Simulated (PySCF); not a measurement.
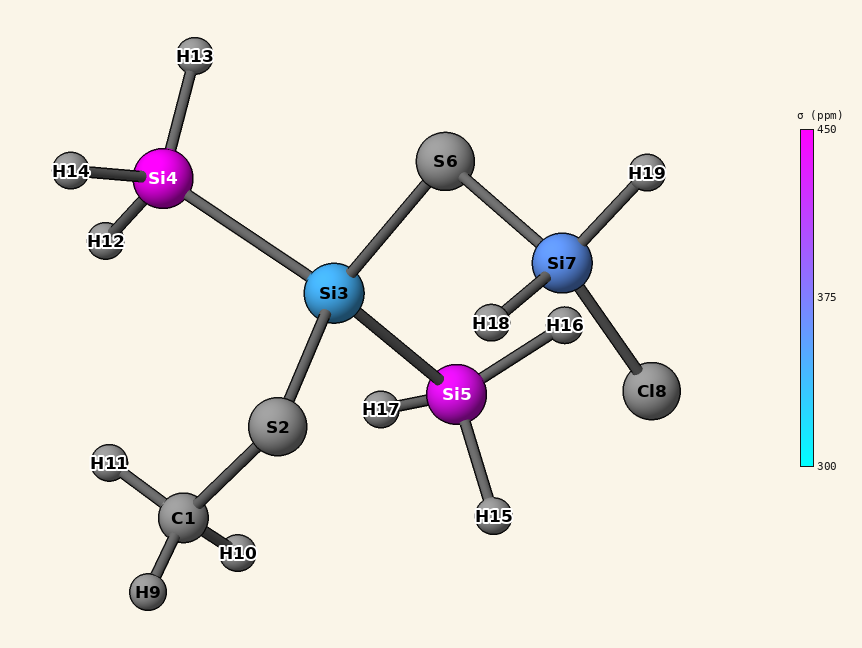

Atoms are coloured by their isotropic NMR shieldings (Si only, the others grey). The computed structure is the end point of a GFN2-xTB optimisation. No frequency run is at hand to confirm it as a minimum. Method: GIAO PBE0/pcSseg-1 NMR shielding, non-relativistic, gas phase (PySCF 2.14.0).

Q: Which Si atom is the most shielded (lowest chemical shift)?

A: Si4 (448.6 ppm).

Q: Which Si atom is the least shielded (highest chemical shift)?

A: Si3 (342.4 ppm).

Q: How wide is the range of Si shifts?

A: 106.2 ppm.

Give the isotropic NMR shieldings of the Si atoms atom by atom.

| atom | σ (ppm) |
| --- | --- |
| Si3 | 342.4 |
| Si4 | 448.6 |
| Si5 | 440.4 |
| Si7 | 359.1 |

The geometry is semi-empirical. Around Si such bond lengths and angles can be off by a tenth of an ångström or more and by several degrees, and values that hang on the shape move with them.

Time and hardware: the PBE0/pcSseg-1 NMR shielding run behind this (19 atoms in its input) took 1.9 min of wall time on one thread of Arm Neoverse N1, with a peak memory of 1.1 GiB. The host was shared with other jobs, which can slow a run.
